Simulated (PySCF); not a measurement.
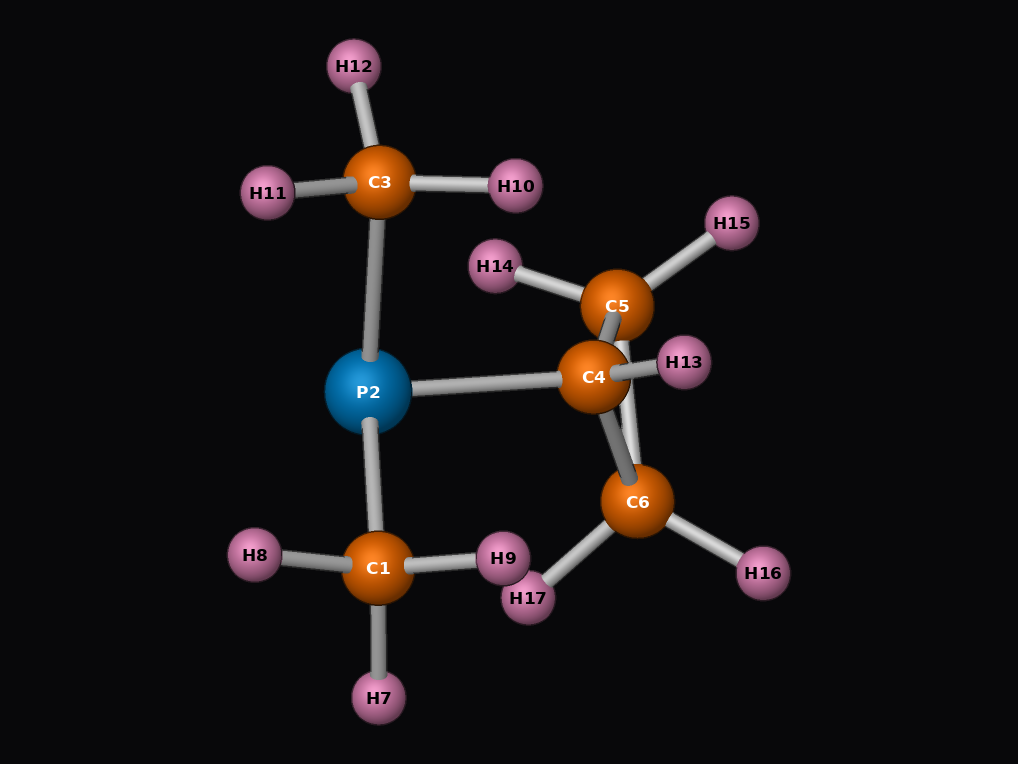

The questions are on isotropic NMR shieldings of the H atoms. Geometry: a distorted geometry made from a computed GFN2-xTB structure, not a minimum. Properties computed with GIAO PBE0/pcSseg-1 NMR shielding, non-relativistic, gas phase (PySCF 2.14.0).

List the isotropic NMR shieldings of the H atoms.

```json
{"atom": "H7", "σ (ppm)": "28.66"}
{"atom": "H8", "σ (ppm)": "29.82"}
{"atom": "H9", "σ (ppm)": "29.43"}
{"atom": "H10", "σ (ppm)": "29.92"}
{"atom": "H11", "σ (ppm)": "30.14"}
{"atom": "H12", "σ (ppm)": "29.67"}
{"atom": "H13", "σ (ppm)": "30.95"}
{"atom": "H14", "σ (ppm)": "31.89"}
{"atom": "H15", "σ (ppm)": "30.08"}
{"atom": "H16", "σ (ppm)": "30.23"}
{"atom": "H17", "σ (ppm)": "29.89"}
```

Timing: the PBE0/pcSseg-1 NMR shielding run behind this (17 atoms in its input) took 18 s on one thread of Arm Neoverse V1, with a peak memory of 0.74 GiB. The host was shared, so the time is rough.
